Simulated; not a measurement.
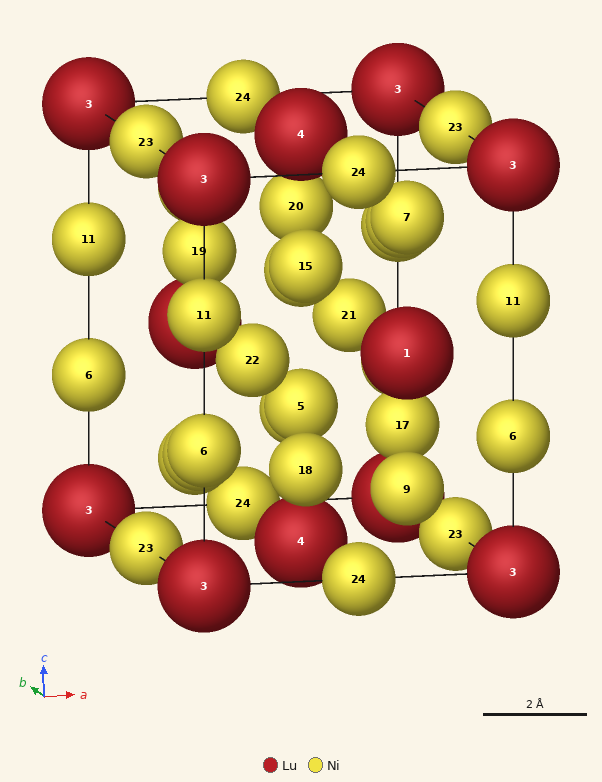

*The structure as given in the input (spheres-only view of the cell of the calculation, seen slightly off an axis; atoms are numbered from 1 in the order of the input). An atom can appear more than once, as a periodic image.*

## Single-point calculation, with input and output: LuNi5 (part 1 of 3)

System: LuNi5 (P6/mmm, 24 atoms in the cell).
Method: DFT PBEsol, scalar-relativistic, plane waves, PAW, spin-polarised.

The structure was built on a prototype by a generator; it need not be a known phase. It belongs to a series of runs on one base structure; here: all 4 sites taken by Lu. Figures and captions count atoms from 1; the log counts them from 0 in places.

## Input
```yaml
crystal:
  lattice:
    - [2.3805357349, -4.123208842, 3.894859429]
    - [-2.3805357349, 4.123208842, 3.894859429]
    - [-7.1416072046, -4.1232088421, 0.0]
  atoms:
    - { symbol: Lu, position: [0.75, 0.25, 0.5] }
    - { symbol: Lu, position: [0.25, 0.75, 0.5] }
    - { symbol: Lu, position: [0.0, 1.0, 1.0] }
    - { symbol: Lu, position: [0.5, 0.5, 1.0] }
    - { symbol: Ni, position: [0.5, 0.5, 0.3333333333], spin: 0.31 }
    - { symbol: Ni, position: [1.0, 0.0, 0.3333333333], spin: 0.31 }
    - { symbol: Ni, position: [0.75, 0.25, 0.8333333333], spin: 0.31 }
    - { symbol: Ni, position: [0.25, 0.75, 0.8333333333], spin: 0.31 }
    - { symbol: Ni, position: [0.75, 0.25, 0.1666666667], spin: 0.31 }
    - { symbol: Ni, position: [0.25, 0.75, 0.1666666667], spin: 0.31 }
    - { symbol: Ni, position: [0.0, 1.0, 0.6666666667], spin: 0.31 }
    - { symbol: Ni, position: [0.5, 0.5, 0.6666666667], spin: 0.31 }
    - { symbol: Ni, position: [0.125, 0.375, 0.25], spin: 0.42 }
    - { symbol: Ni, position: [0.625, 0.875, 0.25], spin: 0.42 }
    - { symbol: Ni, position: [0.375, 0.125, 0.75], spin: 0.42 }
    - { symbol: Ni, position: [0.875, 0.625, 0.75], spin: 0.42 }
    - { symbol: Ni, position: [0.875, 0.625, 0.25], spin: 0.42 }
    - { symbol: Ni, position: [0.375, 0.125, 0.25], spin: 0.42 }
    - { symbol: Ni, position: [0.125, 0.375, 0.75], spin: 0.42 }
    - { symbol: Ni, position: [0.625, 0.875, 0.75], spin: 0.42 }
    - { symbol: Ni, position: [0.75, 0.75, 0.5], spin: 0.42 }
    - { symbol: Ni, position: [0.25, 0.25, 0.5], spin: 0.42 }
    - { symbol: Ni, position: [0.0, 0.5, 0.0], spin: 0.42 }
    - { symbol: Ni, position: [0.5, 0.0, 0.0], spin: 0.42 }
basis:
  ecutwfc: 420
kpoints:
  mp_grid: { grid: [4, 4, 4] }
hamiltonian:
  xc: pbesol
scf:
  occupations: { method: gaussian, width: 0.05 }
  lower_state_search: "off"
output:
  forces: true
  stress: true
  eigenvalues: true
  populations: true
magnetization:
  spin_polarized: true
```

Run as:
```bash
dft run input.yaml --threads 8 --pin off --max-ram 14336MiB --backend cpu --events-out ev --progress --plain --runs-dir out
```

## What the program printed
```
Lu: projections on atomic orbitals take those of the free atom [Kr 4d10] 4f14 5s2 5p6 5d1 6s2, of charge +0.00 (hamiltonian.pseudopotentials.projection_atoms); the dataset's partial waves leave at most 5.1e-5 of an orbital's norm unspanned inside its sphere
Engine: dft, aarch64-unknown-linux-gnu
Pseudopotentials: kind: paw
Pseudopotential: Lu, paw, valence charge 25, recommended cutoff 420 eV (normal), Lu.paw
Pseudopotential: Ni, paw, valence charge 18, recommended cutoff 420 eV (normal), Ni.paw
Functional definition: PBEsol
  exchange = pbesol_x
  correlation = pbesol_c
Crystal: 24 atoms, lattice volume = 305.838 Å³
Basis set: ecut = 420 eV, 5957 PW (Γ), exchange–correlation on 90×90×120 points (8 copies of the dense FFT grid, shifted against one another)
Bands: 281, of which v1, the nominal top of the filled ones, is band 230 counted from 1 (229 counted from 0)
Symmetry: 32 space group operations
Space group: P6/mmm (ITA 191), of the structure as read, at distance tolerance 6.7e-5 Å
Magnetic group: BNS 191.233 (UNI 1463), of the structure as read, at distance tolerance 6.7e-5 Å
k-points: 21 of 64
Non-local potential: Lu, projectors of the file, l = 0: 3, l = 1: 2, l = 2: 2, l = 3: 3
Non-local potential: Ni, projectors of the file, l = 0: 3, l = 1: 2, l = 2: 3, l = 3: 1
PAW form: soft (Blöchl's): semilocal exchange-correlation on the pseudo side does not see the compensation charge
PAW frozen core: Lu, regenerated for the run's functional, and the local potential with it (the file was generated under x = pbe(κ = 0.804, μ = 0.2195149727645171), c = pbe(β = 0.06672455060314922))
PAW frozen core: Ni, regenerated for the run's functional, and the local potential with it (the file was generated under x = pbe(κ = 0.804, μ = 0.2195149727645171), c = pbe(β = 0.06672455060314922))
PAW one-centre angular grid: Lu, 590 points (default); XC on 64 Gauss nodes
PAW one-centre angular grid: Ni, 590 points (default); XC on 64 Gauss nodes
Initial density: superposition of atomic densities (chi_scale 0.1, normalization cell, long waves kept (reshape's long-wave potential 0.00 eV rms))
Starting moments: Σ|m| = 7.52 μB on 20 of 24 sites
Initial wavefunctions: pseudopotential atomic-orbital guess
Functional: x = pbesol(κ = 0.804, μ = 0.12345679012345678), c = pbesol(β = 0.046)
SCF iter   1: F=—  HF=-174556.296805 eV  |F-HF|=—  |Δ(HF+E_count)|=         —  Δρ=5.81e-2 (↑5.81e-2 ↓5.57e-2)  dr2=2.51e1  dr2_m=2.51e-1  M=5.067 μB ∫|m|=5.859 μB  β_m=0.30  ethr=3.10e-3  ⟨swp⟩=5.0  Hψ=50285  notcnv=0  defer=4
preconditioner: auto → Kerker (q_TF=auto, 2.920 Å⁻¹)  [metal: Δε(μ)=0.008 eV  Ē_g=9.666 eV  σ=0.050 eV  W_gap=0.09  n_scr=120 (ndim 8)  ℏωp=36.3 eV  f_vac=0.000  D(μ)=30.83/eV (n_scr^D=396)]
spin=Collinear: Kerker preconditioning applied to the charge; magnetization (m = ρ↑ − ρ↓) channel mixes plain (no charge-response kernel on spin).
SCF iter   2: F=—  HF=-174553.918654 eV  |F-HF|=—  |Δ(HF+E_count)|=    2.38e0  Δρ=4.35e-2 (↑3.10e-2 ↓4.35e-2)  dr2=1.15e1  dr2_m=1.72e-1  M=5.102 μB ∫|m|=5.893 μB  β_m=0.30  ethr=3.10e-3  ⟨swp⟩=3.5  Hψ=20712  notcnv=0  defer=1712
SCF iter   3: F=—  HF=-174553.436547 eV  |F-HF|=—  |Δ(HF+E_count)|=   4.82e-1  Δρ=2.54e-2 (↑1.79e-2 ↓2.54e-2)  dr2=5.33e0  dr2_m=8.15e-2  M=4.908 μB ∫|m|=5.893 μB  β_m=0.30  ethr=2.50e-3  ⟨swp⟩=3.1  Hψ=23680  notcnv=0  defer=1746
SCF iter   4: F=—  HF=-174553.272338 eV  |F-HF|=—  |Δ(HF+E_count)|=   1.64e-1  Δρ=1.21e-2 (↑9.32e-3 ↓1.21e-2)  dr2=1.37e0  dr2_m=2.26e-2  M=5.123 μB ∫|m|=6.102 μB  β_m=0.30  ethr=1.16e-3  ⟨swp⟩=2.9  Hψ=18221  notcnv=0  defer=1744
SCF iter   5: F=—  HF=-174553.232762 eV  |F-HF|=—  |Δ(HF+E_count)|=   3.96e-2  Δρ=8.28e-3 (↑8.28e-3 ↓6.80e-3)  dr2=6.28e-1  dr2_m=1.40e-2  M=5.248 μB ∫|m|=6.256 μB  β_m=0.30  ethr=2.98e-4  ⟨swp⟩=4.0  Hψ=21240  notcnv=0  defer=1744
SCF iter   6: F=—  HF=-174553.153234 eV  |F-HF|=—  |Δ(HF+E_count)|=   7.95e-2  Δρ=6.89e-3 (↑6.84e-3 ↓6.89e-3)  dr2=5.13e-1  dr2_m=1.45e-2  M=5.341 μB ∫|m|=6.394 μB  β_m=0.30  ethr=1.37e-4  ⟨swp⟩=2.7  Hψ=22782  notcnv=0  defer=1760
SCF iter   7: F=—  HF=-174553.100662 eV  |F-HF|=—  |Δ(HF+E_count)|=   5.26e-2  Δρ=5.09e-3 (↑2.21e-3 ↓5.09e-3)  dr2=7.23e-2  dr2_m=9.99e-3  M=5.339 μB ∫|m|=6.473 μB  β_m=1.00  ethr=1.12e-4  ⟨swp⟩=3.0  Hψ=16752  notcnv=0  defer=1760
SCF iter   8: F=—  HF=-174553.104269 eV  |F-HF|=—  |Δ(HF+E_count)|=   3.61e-3  Δρ=4.95e-3 (↑2.82e-3 ↓4.95e-3)  dr2=1.10e-1  dr2_m=3.74e-3  M=5.424 μB ∫|m|=6.677 μB  β_m=1.00  ethr=1.57e-5  ⟨swp⟩=2.1  Hψ=18509  notcnv=0  defer=1760
SCF iter   9: F=—  HF=-174553.099540 eV  |F-HF|=—  |Δ(HF+E_count)|=   4.73e-3  Δρ=1.98e-3 (↑1.25e-3 ↓1.98e-3)  dr2=2.15e-2  dr2_m=2.33e-3  M=5.526 μB ∫|m|=6.817 μB  β_m=1.00  ethr=1.57e-5  ⟨swp⟩=2.6  Hψ=18279  notcnv=0  defer=1760
SCF iter  10: F=—  HF=-174553.106205 eV  |F-HF|=—  |Δ(HF+E_count)|=   6.66e-3  Δρ=1.44e-3 (↑5.22e-4 ↓1.44e-3)  dr2=6.39e-3  dr2_m=1.59e-3  M=5.616 μB ∫|m|=6.930 μB  β_m=1.00  ethr=4.68e-6  ⟨swp⟩=2.9  Hψ=25974  notcnv=0  defer=1756
SCF iter  11: F=—  HF=-174553.106479 eV  |F-HF|=—  |Δ(HF+E_count)|=   2.75e-4  Δρ=8.81e-4 (↑8.81e-4 ↓5.56e-4)  dr2=8.27e-4  dr2_m=1.16e-3  M=5.690 μB ∫|m|=7.028 μB  β_m=1.00  ethr=1.39e-6  ⟨swp⟩=2.6  Hψ=17844  notcnv=0  defer=1756
SCF iter  12: F=—  HF=-174553.108787 eV  |F-HF|=—  |Δ(HF+E_count)|=   2.31e-3  Δρ=8.22e-4 (↑8.22e-4 ↓3.92e-4)  dr2=6.34e-4  dr2_m=9.45e-4  M=5.757 μB ∫|m|=7.117 μB  β_m=1.00  ethr=1.80e-7  ⟨swp⟩=2.6  Hψ=21007  notcnv=0  defer=1756
SCF iter  13: F=—  HF=-174553.110085 eV  |F-HF|=—  |Δ(HF+E_count)|=   1.30e-3  Δρ=5.82e-4 (↑5.82e-4 ↓4.35e-4)  dr2=1.46e-4  dr2_m=6.93e-4  M=5.810 μB ∫|m|=7.194 μB  β_m=1.00  ethr=1.38e-7  ⟨swp⟩=2.0  Hψ=16946  notcnv=0  defer=1756
SCF iter  14: F=—  HF=-174553.111348 eV  |F-HF|=—  |Δ(HF+E_count)|=   1.26e-3  Δρ=4.63e-4 (↑4.31e-4 ↓4.63e-4)  dr2=2.94e-5  dr2_m=5.51e-4  M=5.857 μB ∫|m|=7.264 μB  β_m=0.30  ethr=3.16e-8  ⟨swp⟩=2.5  Hψ=20317  notcnv=0  defer=1756
Mixer restart at iter 14: flushing history
spin-set hold released at iteration 14 (site moments contracting): the magnetisation degrees of freedom join the quasi-Newton model from the next iteration; the mixer history was flushed
SCF iter  15: F=—  HF=-174553.113015 eV  |F-HF|=—  |Δ(HF+E_count)|=   1.67e-3  Δρ=6.64e-4 (↑6.24e-4 ↓6.64e-4)  dr2=1.44e-5  dr2_m=1.16e-3  M=5.892 μB ∫|m|=7.316 μB  β_m=0.60  ethr=6.38e-9  ⟨swp⟩=3.0  Hψ=26077  notcnv=0  defer=1756
SCF iter  16: F=—  HF=-174553.115741 eV  |F-HF|=—  |Δ(HF+E_count)|=   2.73e-3  Δρ=9.58e-4 (↑9.44e-4 ↓9.58e-4)  dr2=2.25e-3  dr2_m=1.88e-3  M=5.991 μB ∫|m|=7.473 μB  β_m=0.82  ethr=3.13e-9  ⟨swp⟩=3.5  Hψ=29801  notcnv=0  defer=1756
SCF iter  17: F=—  HF=-174553.116961 eV  |F-HF|=—  |Δ(HF+E_count)|=   1.22e-3  Δρ=1.55e-3 (↑9.18e-4 ↓1.55e-3)  dr2=1.27e-2  dr2_m=7.45e-4  M=6.035 μB ∫|m|=7.573 μB  β_m=0.34  ethr=3.13e-9  ⟨swp⟩=4.0  Hψ=33394  notcnv=0  defer=1756  recentre
SCF iter  18: F=—  HF=-174553.115657 eV  |F-HF|=—  |Δ(HF+E_count)|=   1.30e-3  Δρ=3.14e-4 (↑3.06e-4 ↓3.14e-4)  dr2=2.95e-4  dr2_m=1.81e-4  M=6.014 μB ∫|m|=7.530 μB  β_m=0.51  ethr=3.13e-9  ⟨swp⟩=3.8  Hψ=31402  notcnv=0  defer=1756
SCF iter  19: F=—  HF=-174553.116345 eV  |F-HF|=—  |Δ(HF+E_count)|=   6.87e-4  Δρ=1.26e-4 (↑7.56e-5 ↓1.26e-4)  dr2=5.53e-5  dr2_m=1.35e-5  M=6.083 μB ∫|m|=7.667 μB  β_m=0.61  ethr=3.13e-9  ⟨swp⟩=3.0  Hψ=29326  notcnv=0  defer=1756
SCF iter  20: F=—  HF=-174553.116348 eV  |F-HF|=—  |Δ(HF+E_count)|=   3.11e-6  Δρ=6.66e-5 (↑4.29e-5 ↓6.66e-5)  dr2=1.38e-5  dr2_m=4.64e-6  M=6.081 μB ∫|m|=7.667 μB  β_m=0.63  ethr=3.13e-9  ⟨swp⟩=3.0  Hψ=18963  notcnv=0  defer=1756
SCF iter  21: F=—  HF=-174553.116348 eV  |F-HF|=—  |Δ(HF+E_count)|=   9.11e-8  Δρ=4.84e-5 (↑3.48e-5 ↓4.84e-5)  dr2=8.85e-6  dr2_m=1.90e-6  M=6.080 μB ∫|m|=7.666 μB  β_m=0.68  ethr=2.99e-9  ⟨swp⟩=3.0  Hψ=19397  notcnv=0  defer=1756
SCF iter  22: F=—  HF=-174553.116348 eV  |F-HF|=—  |Δ(HF+E_count)|=   9.30e-8  Δρ=3.64e-5 (↑1.07e-5 ↓3.64e-5)  dr2=2.13e-6  dr2_m=1.20e-6  M=6.079 μB ∫|m|=7.667 μB  β_m=0.53  ethr=1.92e-9  ⟨swp⟩=2.3  Hψ=19171  notcnv=0  defer=1756
SCF iter  23: F=—  HF=-174553.116347 eV  |F-HF|=—  |Δ(HF+E_count)|=   2.86e-7  Δρ=1.59e-5 (↑1.10e-5 ↓1.59e-5)  dr2=1.93e-7  dr2_m=4.57e-7  M=6.080 μB ∫|m|=7.668 μB  β_m=0.74  ethr=4.64e-10  ⟨swp⟩=2.6  Hψ=19957  notcnv=0  defer=1756
SCF iter  24: F=—  HF=-174553.116348 eV  |F-HF|=—  |Δ(HF+E_count)|=   1.06e-7  Δρ=5.73e-6 (↑5.73e-6 ↓4.11e-6)  dr2=1.73e-7  dr2_m=1.59e-8  M=6.081 μB ∫|m|=7.671 μB  β_m=0.87  ethr=2.17e-11  ⟨swp⟩=13.0  Hψ=72541  notcnv=0
SCF iter  25: F=—  HF=-174553.116348 eV  |F-HF|=—  |Δ(HF+E_count)|=   4.19e-9  Δρ=4.97e-6 (↑2.76e-6 ↓4.97e-6)  dr2=1.30e-7  dr2_m=7.33e-9  M=6.080 μB ∫|m|=7.670 μB  β_m=0.81  ethr=3.76e-11  ⟨swp⟩=2.0  Hψ=14197  notcnv=0
SCF iter  26: F=-174553.116347 eV  HF=-174553.116348 eV  |F-HF|=4.73e-8  |Δ(HF+E_count)|=   6.29e-9  Δρ=2.41e-6 (↑2.20e-6 ↓2.41e-6)  dr2=4.71e-8  dr2_m=7.87e-10  M=6.080 μB ∫|m|=7.670 μB  ethr=2.17e-11  ⟨swp⟩=4.1  Hψ=37720  notcnv=0
SCF 1 converged in 26 iterations: F = -174553.116347 eV  dr2 = 4.71e-8
  greatest PAW one-centre occupation: 1.001 electrons in one spin orbital (limit 2), on the Ni atom at site 7 (counted from 0), in its partial waves of l = 1
```

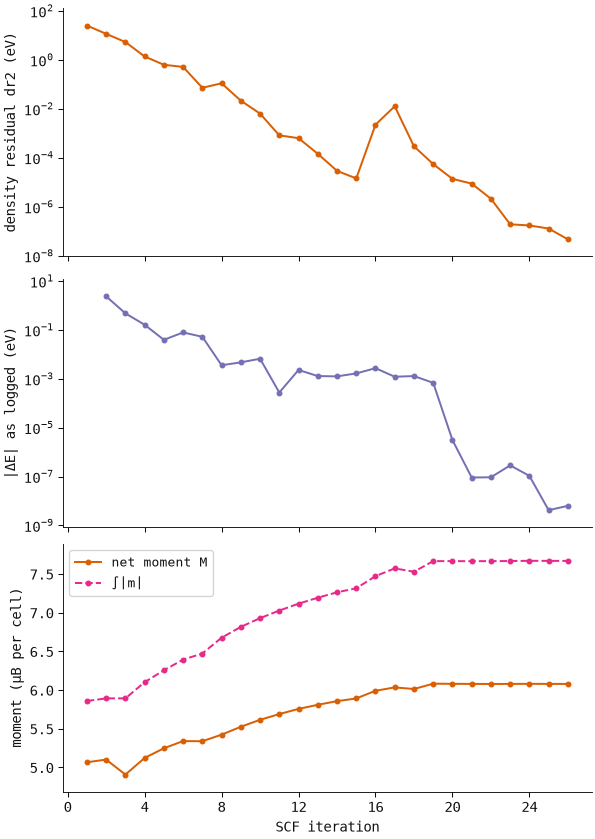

*Convergence of the self-consistent field: density residual dr2, size of the energy change and magnetic moment against the SCF iteration.*

The residual falls unevenly and jumps up by a factor of two or more 2 times on the way down. The net moment goes from 5.1 to 6.1 μB per cell.

```
SCF converged after 26 iterations
Magnetization: 6.0805 μB (233.0402 up, 226.9598 down)
Absolute magnetization: 7.6809 μB (∫|ρ↑−ρ↓|, with the PAW one-centre terms)
Spin contamination: 0.0901 ħ² per cell (⟨S²⟩ above its minimum at these occupations)
Per-site moments (μB) at R_I (Å): [(-0.03478032088302839, 1.1338824314481024), (-0.03478032088302844, 1.1338824314481029), (-0.03478032088302846, 1.1338824314481029), (-0.034780320883028064, 1.1338824314481029), (0.2795090922430959, 0.983227817583302), (0.27950909224309617, 0.9832278175833022), (0.2795090922430965, 0.9832278175833022), (0.2795090922430957, 0.983227817583302), (0.2795090922430966, 0.9832278175833022), (0.279509092243096, 0.9832278175833022), (0.2795090922430958, 0.983227817583302), (0.279509092243096, 0.983227817583302), (0.38327750306509145, 0.9819709906319398), (0.3832775030650905, 0.9819709906319396), (0.38327750306509084, 0.9819709906319396), (0.3832775030650908, 0.9819709906319396), (0.38327750306509095, 0.9819709906319396), (0.38327750306509084, 0.9819709906319398), (0.3832775030650911, 0.9819709906319396), (0.38327750306509084, 0.9819709906319396), (0.38391524623085055, 0.9819709906358258), (0.38391524623085, 0.9819709906358258), (0.38391524623084994, 0.9819709906358262), (0.38391524623085044, 0.9819709906358262)]
Free energy (F): -174553.116347 eV
Harris-Foulkes:  -174553.116348 eV  (|F-HF|=4.73e-8)
Internal energy: -174553.092866 eV  (E = F + TS)
E sigma→0 (E₀):  -174553.104607 eV
Entropy (-TS):   -0.023481 eV (-0.978 meV/atom)
Fermi energy:    17.963712 eV
--- Per-component energies (eV) ---
  E_band       = -5218.760782
  E_kinetic    = 7369.789454
  E_local      = -95835.388087  (includes V_loc(G=0)·N_el)
  E_nonlocal   = 15042.299007
  E_hartree    = 40251.188766
  E_xc         = -2570.986407
  E_vxc        = -3237.097380  (∫ρ·V_xc dr)
  E_paw        = -60912.895020  (= ΣΔE_a)
  E_vpaw       = -9060.775803  (= ΣTr[D̂ρ^β])
  E_aug_tail   = 0.011223  (compensation charges beyond the density's cutoff)
  E_ewald      = -77905.826250
  E_core_change = 8.714447  (= ΣΔE_core)
  E_smearing   = -0.023481  (= −TS)
  E_closure    = 0.000000  (closes the sum)
  Σ components = -174553.116347   (vs F -174553.116347, Δ=0.00e0)
--- Forces (eV/Å), atoms counted from 1 ---
  atom   1  Lu    -0.00000000     0.00000000     0.00000000
  atom   2  Lu     0.00000000    -0.00000000    -0.00000000
  atom   3  Lu     0.00000000     0.00000000     0.00000000
  atom   4  Lu     0.00000000     0.00000000    -0.00000000
  atom   5  Ni     0.00673229     0.00388689     0.00000000
  atom   6  Ni     0.00673229     0.00388689     0.00000000
  atom   7  Ni     0.00673229     0.00388689     0.00000000
  atom   8  Ni     0.00673229     0.00388689     0.00000000
  atom   9  Ni    -0.00673229    -0.00388689     0.00000000
  atom  10  Ni    -0.00673229    -0.00388689     0.00000000
  atom  11  Ni    -0.00673229    -0.00388689     0.00000000
  atom  12  Ni    -0.00673229    -0.00388689     0.00000000
  atom  13  Ni     0.00000000     0.00000000    -0.00000000
  atom  14  Ni    -0.00000000     0.00000000    -0.00000000
  atom  15  Ni     0.00000000     0.00000000     0.00000000
  atom  16  Ni    -0.00000000     0.00000000     0.00000000
  atom  17  Ni     0.00000000     0.00000000     0.00000000
  atom  18  Ni     0.00000000     0.00000000     0.00000000
  atom  19  Ni     0.00000000     0.00000000    -0.00000000
  atom  20  Ni     0.00000000     0.00000000     0.00000000
  atom  21  Ni    -0.00000000     0.00000000     0.00000000
  atom  22  Ni    -0.00000000     0.00000000     0.00000000
  atom  23  Ni     0.00000000    -0.00000000     0.00000000
  atom  24  Ni     0.00000000     0.00000000     0.00000000
  max |Σ_I F_I| component: 1.73e-18 eV/Å
--- Stress (GPa, compression-positive) ---
       -0.036051       0.027254       0.000000
        0.027254      -0.067521       0.000000
       -0.000000      -0.000000       0.177779
  P = ⅓ Tr σ = 0.0247 GPa (0.247 kbar)
--- Band table (eV; the first three rows and the last of 42) ---
```

Cost: the PBEsol single point behind this (24 atoms in its input) took 1.9 min of wall time on 8 threads of Arm Neoverse V2, with a peak memory of 4.7 GiB. The host was shared with other jobs. The program was a development build.
